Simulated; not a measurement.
AlNH$_{5}$OF: several calculations on one system

**1. Relaxation**

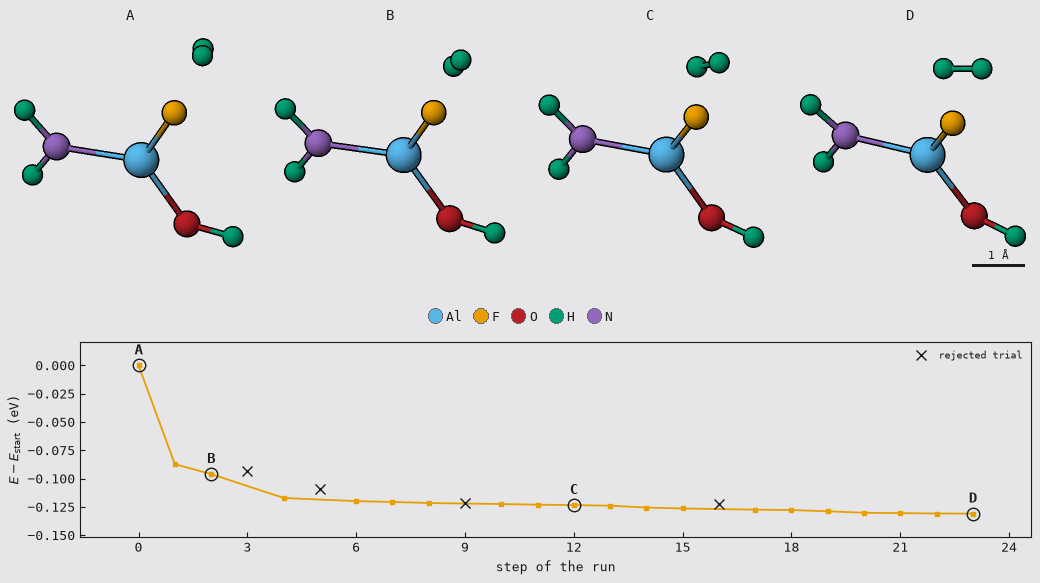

Frames of a relaxation of AlNH5OF, marked on the history of the run. A ball-and-stick model, seen face on.

The run was meant to prepare an end point of a later path (reaction) calculation, from a guessed geometry; whether the relaxed structure still is that end point isn't judged here.

Method: RKS LDA/def2-SVP. (no spin polarisation; force threshold 0.03 eV/Å; at most 50 steps)

Describe the path.

The energy falls by 0.131 eV in 19 accepted moves (23 points after the start). The largest force component goes from 1.8 to 0.022 eV/Å. The line search rejected the trial steps at points 3, 5, 9, 16 of the run, counted from 0. The forces were under the threshold at step 10 (counted from 0), but the run went on from there. The largest move after the best rigid fit is that of an H atom, 0.87 Å. By element the largest moves are H 0.87 Å, F 0.34 Å, N 0.29 Å, O 0.21 Å, Al 0.17 Å. Among the contacts that change: Al–H 2.756 → 2.056 Å, Al–H 2.412 → 2.164 Å, H–H 0.731 → 0.800 Å, Al–F 1.680 → 1.663 Å. The run took 29 s on 2 threads of Arm Neoverse V1, on a shared host, peak memory 0.15 GiB. From step 0 to 2: an H atom moves most (0.39 Å), energy −0.096 eV. From step 2 to 12: an H atom moves most (0.33 Å), energy −0.027 eV. From step 12 to 23: an H atom moves most (0.33 Å), energy −0.008 eV.

```tsv
step	E − E(0), eV	largest force component, eV/Å	note
0	0.0000	1.8458	
1	-0.0872	0.2423	
2	-0.0959	0.7177	
3	-0.0932	0.3714	rejected
4	-0.1171	0.1396	
5	-0.1090	0.3208	rejected
6	-0.1198	0.0487	
7	-0.1206	0.0354	
8	-0.1215	0.0425	
9	-0.1212	0.2191	rejected
10	-0.1224	0.0274	
11	-0.1230	0.0929	
12	-0.1233	0.1478	
13	-0.1239	0.1515	
14	-0.1255	0.0495	
15	-0.1263	0.0650	
16	-0.1228	0.3716	rejected
17	-0.1274	0.0676	
18	-0.1277	0.2009	
19	-0.1288	0.1358	
20	-0.1301	0.0425	
21	-0.1304	0.0372	
22	-0.1308	0.0311	
23	-0.1309	0.0217
```

**2. Relaxation**

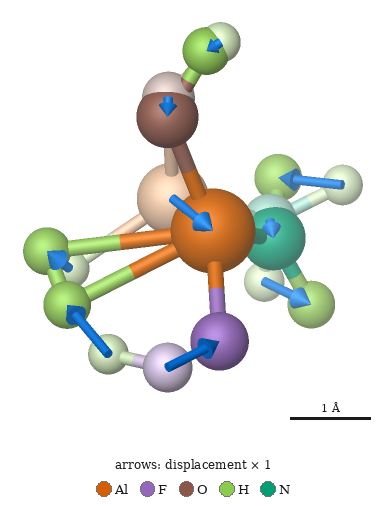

This is a relaxation of AlNH$_{5}$OF. The starting structure is drawn faded, the final one solid; blue arrows show the displacements, at their true length. The two geometries are superimposed by the best rigid fit.

Style: ball-and-stick. Shown from a free direction.

The run was meant to prepare an end point of a later path (reaction) calculation, from a guessed geometry; whether the relaxed structure still is that end point isn't judged here.

Method: RKS LDA/def2-SVP.

Input
```yaml
crystal:
  periodic: [false, false, false]
  atoms:
    - { symbol: Al, position_ang: [-0.06372, 0.479704, -0.439253] }
    - { symbol: F, position_ang: [-0.086324, 0.324086, 2.433208] }
    - { symbol: O, position_ang: [1.437923, -0.290154, -0.641382] }
    - { symbol: H, position_ang: [1.630512, -1.113161, -1.118046] }
    - { symbol: "N", position_ang: [-1.614224, 0.008152, -1.131295] }
    - { symbol: H, position_ang: [-1.834883, -0.881593, -1.58451] }
    - { symbol: H, position_ang: [-2.467834, 0.56377, -1.004001] }
    - { symbol: H, position_ang: [0.02965, 1.867886, 0.295455] }
    - { symbol: H, position_ang: [0.038901, 1.14901, 2.006124] }
basis:
  gaussian: { orbitals: def2-SVP }
hamiltonian:
  xc: lda
relax:
  f_tol: 0.03
  max_steps: 50
```

Launched with:
```bash
dft run input.yaml --threads 2 --pin off --max-ram 3072MiB --backend cpu --events-out ev --progress --plain --runs-dir out
```

Question: What happened in the run?

Answer: Over 26 accepted moves (28 points after the start) the energy falls by 143.8 kJ/mol. Largest force component: 0.48 eV/Å at the start, 0.0098 eV/Å at the end. The line search rejected the trial steps at points 13, 22 of the run, counted from 0. The largest move after the best rigid fit is that of H9, 1.12 Å. By element the largest moves are H 1.12 Å, F 0.88 Å, Al 0.84 Å, N 0.29 Å, O 0.25 Å. Among the contacts that change: Al1–F2 2.877 → 1.670 Å, F2–H9 0.937 → 2.142 Å, H8–H9 1.856 → 0.794 Å, Al1–H8 1.573 → 2.119 Å. New bonds form, among them: Al1–F2 (2.88 → 1.67 Å), H8–H9 (1.86 → 0.79 Å). Bonds break, among them: F2–H9 (0.94 → 2.14 Å). Bond angles that change, for instance: O3–Al1–N5 127.6° → 124.0°.

**3. Path**

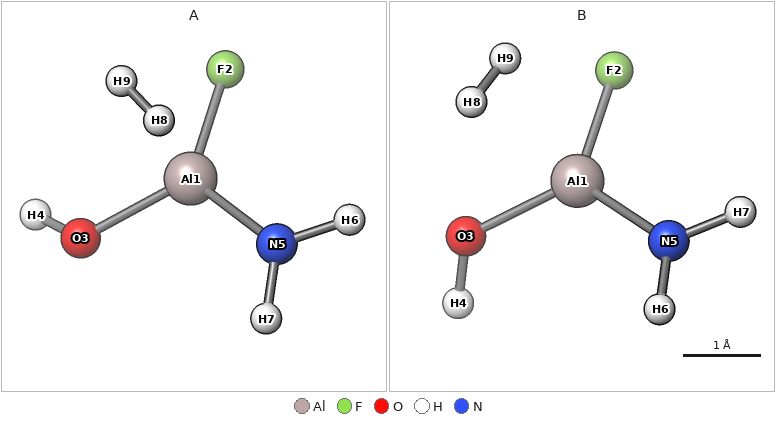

The two relaxed end points of a path for AlNH5OF. A ball-and-stick model, seen from a free direction.

The calculation used RKS LDA/def2-SVP.

Run with 7 movable images; climbing image; force threshold 0.05 eV/Å; iteration limit 60.

Start:
```xyz
9

Al   -0.0880   -0.2203    0.0227
F    -0.0589   -0.8938    1.5429
O     1.3386   -0.0563   -0.8738
H     2.2068   -0.3697   -0.5792
N    -1.6266    0.0900   -0.7809
H    -2.5454   -0.1087   -0.3771
H    -1.7009    0.2925   -1.7819
H    -0.5455    1.7054    0.5798
H     0.0900    1.6685    1.0638
```

End:
```xyz
9

Al   -0.1597   -0.1049    0.0976
F    -0.3783   -0.6111    1.6745
O     1.4102    0.1453   -0.4924
H     1.8288   -0.3192   -1.2316
N    -1.6005   -0.1105   -0.9112
H    -1.6409    0.1490   -1.8992
H    -2.5205   -0.4082   -0.5762
H     0.1970    1.8770    0.7567
H    -0.0661    1.4903    1.3980
```

> Predict the minimum-energy path and its barrier.

Forward barrier 0.249 eV, backward barrier 0.198 eV, with image 5 at the top; the reaction energy is +0.051 eV. No bond forms or breaks between the ends. Among the angles between lasting bonds that change up to the highest image: F2–Al1–O3 120.6° → 113.0°, O3–Al1–N5 118.5° → 124.8°. The band converged in 24 iterations. The largest component of the band force went from 85 to 0.04 eV/Å. The climbing image converged on the top of the path. Its vibrational analysis gives one imaginary mode (260i cm⁻¹), as a transition state must have.

Energies of the converged images:

```json
{"image": "0", "path (Å)": "0.00", "E (eV)": "0.000"}
{"image": "1", "path (Å)": "0.70", "E (eV)": "0.011"}
{"image": "2", "path (Å)": "1.40", "E (eV)": "0.052"}
{"image": "3", "path (Å)": "2.10", "E (eV)": "0.060"}
{"image": "4", "path (Å)": "2.80", "E (eV)": "0.172"}
{"image": "5", "path (Å)": "3.50", "E (eV)": "0.249"}
{"image": "6", "path (Å)": "4.32", "E (eV)": "0.169"}
{"image": "7", "path (Å)": "5.15", "E (eV)": "0.082"}
{"image": "8", "path (Å)": "5.97", "E (eV)": "0.051"}
```

The geometry at the top of the path:

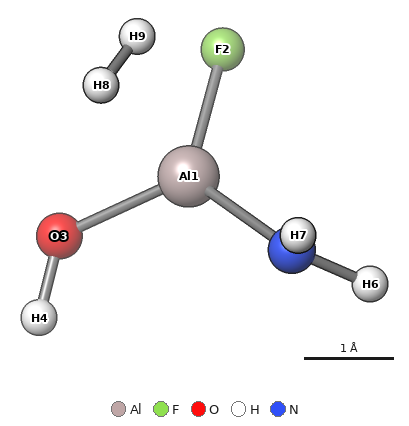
